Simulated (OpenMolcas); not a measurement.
Run report: H₂ (charge +1), single-point calculation (part 1 of 2)

- system: H₂, charge +1, multiplicity 2
- method: MRACPF/3-21G (OpenMolcas 26.06)

The geometry is that of the parent species in another charge or spin state. The geometry comes from this level: PBE0-D4/def2-TZVP.

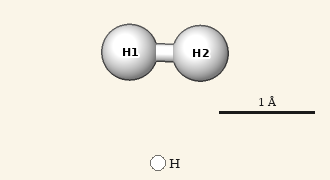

Figure 1. The input geometry (ball-and-stick view, seen at a tilt; atoms are numbered from 1 in the order of the input).

The input:
```
&GATEWAY
BASLIB
$CurrDir
COORD
geom.xyz
BASIS
3-21G
GROUP
NoSym
&SEWARD
&RASSCF
FILEORB
$CurrDir/step2.RasOrb
SPIN
2
NACTEL
1 0 0
INACTIVE
0
RAS2
2
ORBLISTING
Nothing
ORBAPPEAR
Compact
&MOTRA
LUMORB
FROZEN
0
&GUGA
ELECTRONS
1
SPIN
2
INACTIVE
0
ACTIVE
2
CIALL
1
&MRCI
ACPF
```

File geom.xyz:
```
2

H      0.319300    -0.099200     0.165500
H     -0.319300     0.099200    -0.165500
```

Run on 1 thread of Intel Xeon @ 2.50GHz (Skylake/Cascade Lake), 176 GiB of memory available, shared host.

Launch command:
```bash
export MOLCAS_MEM=1860
pymolcas step9.inp > step9.log
```

Output:
```
--- Start Module: gateway ---

                                              &GATEWAY

                       available to each process: 1.9 GB of memory, 1 thread

 Basis Set     1 Label: H.3-21G
 Basis set is read from library:.
 basistype.tbl is not found

++    Symmetry information:
      ---------------------

                    Character Table for C1

                             E
                    a        1  x, y, xy, Rz, z, xz, Ry, yz, Rx, I
--

++    Basis set information:
      ----------------------

      Basis set label: H.3-21G.........

      Electronic valence basis set:
      ------------------
      Associated Effective Charge   1.000000 au
      Associated Actual Charge      1.000000 au
      Nuclear Model: Point charge

      Shell  nPrim  nBasis  Cartesian Spherical Contaminant
         s       3       2        X
--

++    Molecular structure info:
      -------------------------

                    ************************************************
                    **** Cartesian Coordinates / bohr, angstrom ****
                    ************************************************

     Center  Label                x              y              z                     x              y              z
        1      H1               0.603390      -0.187461       0.312750              0.319300      -0.099200       0.165500
        2      H2              -0.603390       0.187461      -0.312750             -0.319300       0.099200      -0.165500
--

            Nuclear Potential Energy              0.70921424 au

--- Stop Module: gateway /rc=_RC_ALL_IS_WELL_ ---

--- Start Module: seward ---

                                              &SEWARD

                       available to each process: 1.9 GB of memory, 1 thread

               SEWARD will generate:
                  Multipole Moment integrals up to order  2
                  Kinetic Energy integrals
                  Nuclear Attraction integrals (point charge)
                  One-Electron Hamiltonian integrals
                  Velocity integrals
                  Orbital angular momentum around (  0.0000   0.0000   0.0000 )
                  Velocity quadrupole around (  0.0000   0.0000   0.0000 )
                  Two-Electron Repulsion integrals

                   Integrals are discarded if absolute value <: 1.00E-14
                   Integral cutoff threshold is set to       <: 1.00E-16

            Nuclear Potential Energy              0.70921424 au

      Basis set specifications :
      Symmetry species         a
      Basis functions            4

--- Stop Module: seward /rc=_RC_ALL_IS_WELL_ ---

--- Start Module: rasscf ---

                                              &RASSCF

                       available to each process: 1.9 GB of memory, 1 thread

      Header of the ONEINT file:
      --------------------------

      OrdInt status: non-squared

      Cartesian coordinates in angstrom:
      -----------------------------------------------------
      No.  Label        X            Y            Z
      -----------------------------------------------------
       1   H1         0.31930000  -0.09920000   0.16550000
       2   H2        -0.31930000   0.09920000  -0.16550000
      -----------------------------------------------------
      Nuclear repulsion energy =    0.70921424

++    Wave function specifications:
      -----------------------------

      Number of closed shell electrons           0
      Number of electrons in active shells       1
      Max number of holes in RAS1 space          0
      Max nr of electrons in RAS3 space          0
      Number of inactive orbitals                0
      Number of active orbitals                  2
      Number of secondary orbitals               2
      Spin quantum number                      0.5
      State symmetry                             1
--

++    Orbital specifications:
      -----------------------

      Symmetry species                           1
                                                 a
      Frozen orbitals                            0
      Inactive orbitals                          0
      Active orbitals                            2
      RAS1 orbitals                              0
      RAS2 orbitals                              2
      RAS3 orbitals                              0
      Secondary orbitals                         2
      Deleted orbitals                           0
      Number of basis functions                  4
--

++    CI expansion specifications:
      ----------------------------

      Number of CSFs                             2
      Number of determinants                     2
      Number of root(s) required                 1
      Root chosen for geometry opt.              1
      CI root used                               1

      highest root included in the CI            1
      max. size of the explicit Hamiltonian      2
--

++    Optimization specifications:
      ----------------------------

      RASSCF algorithm: Conventional
      Maximum number of macro iterations       200
      Maximum number of SX iterations          100
      Threshold for RASSCF energy            1.000E-08
      Threshold for max MO rotation          1.000E-01
      Threshold for max BLB element          1.000E-04
      Level shift parameter                  5.000E-01
      Make Quasi-Newton update
--

      The MO-coefficients are taken from the file:
      step2.RasOrb
      Title: RASSCF average (pseudo-natural) orbitals

      Total molecular charge    1.00

      ************************************************************************************************************************
      *                                            Wave function control section                                             *
      ************************************************************************************************************************

                                         RASSCF iterations: Energy and convergence statistics
                                         ----------------------------------------------------

          iter iter root      energy       change     param      element    value   shift minimum  type update hh:mm:ss
 Nr of preliminary CI iterations:   1
 ###############################################################################
 ###    WARNING: Problems in orbital optimization.                           ###
 ###############################################################################
  Warning: In symmetry  1, orbital p=   2 has diagonal density matrix element D(p,p) close to zero. D(p,p)=  7.405523E-31
        1   1    1    1    -0.55536386    0.00E+00   0.00E+00    1   3 1 -3.91E-08   0.50   0.00    SX    NO    0:00:00
 ###############################################################################
 ###    WARNING: Problems in orbital optimization.                           ###
 ###############################################################################
  Warning: In symmetry  1, orbital p=   2 has diagonal density matrix element D(p,p) close to zero. D(p,p)=  1.719559E-30
        2   1    1    1    -0.55536386   -8.88E-16   0.00E+00    1   3 1 -3.91E-08   0.50   0.00    SX    NO    0:00:00
 ###############################################################################
 ###    WARNING: Problems in orbital optimization.                           ###
 ###############################################################################
  Warning: In symmetry  1, orbital p=   2 has diagonal density matrix element D(p,p) close to zero. D(p,p)=  4.853052E-31
        3   1    1    1    -0.55536386   -2.22E-16   0.00E+00    1   3 1 -3.91E-08   0.50   0.00    SX    NO    0:00:00
 ###############################################################################
 ###    WARNING: Problems in orbital optimization.                           ###
 ###############################################################################
  Warning: In symmetry  1, orbital p=   2 has diagonal density matrix element D(p,p) close to zero. D(p,p)=  8.127603E-31
        4   1    1    1    -0.55536386    1.78E-15   0.00E+00    1   3 1 -3.91E-08   0.50   0.00    SX    NO    0:00:00
      Convergence after  4 iterations
        5   1    1    1    -0.55536386   -1.78E-15   0.00E+00    1   3 1 -3.91E-08   0.50   0.00    SX    NO    0:00:00

      ************************************************************************************************************************
                                                      Wave function printout:
                       occupation of active orbitals, and spin coupling of open shells (u,d: Spin up or down)
      ************************************************************************************************************************

      Note: transformation to natural orbitals
      has been made, which may change the order of the CSFs.

      printout of CI-coefficients larger than  0.05 for root  1
      energy=      -0.555364
      conf/sym  11     Coeff  Weight
             1  u0   1.00000 1.00000

      Natural orbitals and occupation numbers for root  1
      sym 1:   1.000000   0.000000

      ************************************************************************************************************************
      *                                                    Final results                                                     *
      ************************************************************************************************************************

++    Final optimization conditions:
      ------------------------------

      Average CI energy                              -0.55536386
      RASSCF energy for state  1                     -0.55536386
      Super-CI energy                                 0.00000000
      RASSCF energy change                           -0.00000000
      Max change in MO coefficients               0.000E+00
      Max non-diagonal density matrix element     0.000E+00
      Maximum BLB matrix element                 -3.911E-08
      (orbital pair   1,   3 in symmetry   1)
      Norm of electronic gradient            3.911E-08
--

      Final state energy(ies):
      ------------------------

::    RASSCF root number  1 Total energy:     -0.55536386
      Von Neumann Entropy (Root   1) =  0.50000

      Mulliken population analysis for root number:  1
      -----------------------------------------------

++    Molecular charges:
      ------------------

      Mulliken charges per centre
      ---------------------------

                H1      H2
      Total    0.5000  0.5000

      N-E      0.5000  0.5000

      Total electronic charge=    1.000000

      Total            charge=    1.000000
--

      Expectation values of various properties for root number:  1
      -----------------------------------------------------------

++    Molecular properties:
      ---------------------

      Charge (e):
                      =    1.0000
      Dipole Moment (debye):
      Origin of the operator (angstrom)=    0.0000    0.0000    0.0000
                   X= -2.3281E-15               Y=  7.2752E-16               Z= -1.2566E-15           Total=  2.7438E-15
      Center of Charge (angstrom)
                     X=   -0.00000000               Y=    0.00000000               Z=   -0.00000000
      Quadrupole Moment (debye*angstrom):
      Origin of the operator (angstrom)=    0.0000    0.0000    0.0000
                  XX= -9.3210E-02              XY= -1.9656E-01              XZ=  3.2794E-01              YY= -6.6483E-01
                  YZ= -1.0188E-01              ZZ= -5.5592E-01
      In traceless form (debye*angstrom)
                  XX=  5.1717E-01              XY= -2.9485E-01              XZ=  4.9191E-01              YY= -3.4027E-01
                  YZ= -1.5283E-01              ZZ= -1.7690E-01
--

      Mulliken spin population analysis for root number:  1
      ---------------------------------------------------

++    Molecular charges:
      ------------------

      Mulliken spin population per centre
      ---------------------------

                H1      H2
      Total    0.5000  0.5000

      Total electronic spin=    1.000000
--

      Average orbitals are written to the RASORB file
      Natural orbitals for root   1 are written to the RASORB.1 file
      Spin density orbitals for root   1 are written to the SPDORB.1 file

--- Stop Module: rasscf /rc=_RC_ALL_IS_WELL_ ---

--- Start Module: motra ---
```

Timing: the OpenMolcas run behind this (2 atoms in its input) took 2.6 s of wall time on one thread of Intel Xeon Platinum 8259CL (Skylake/Cascade Lake). The machine was shared, so the time is rough.
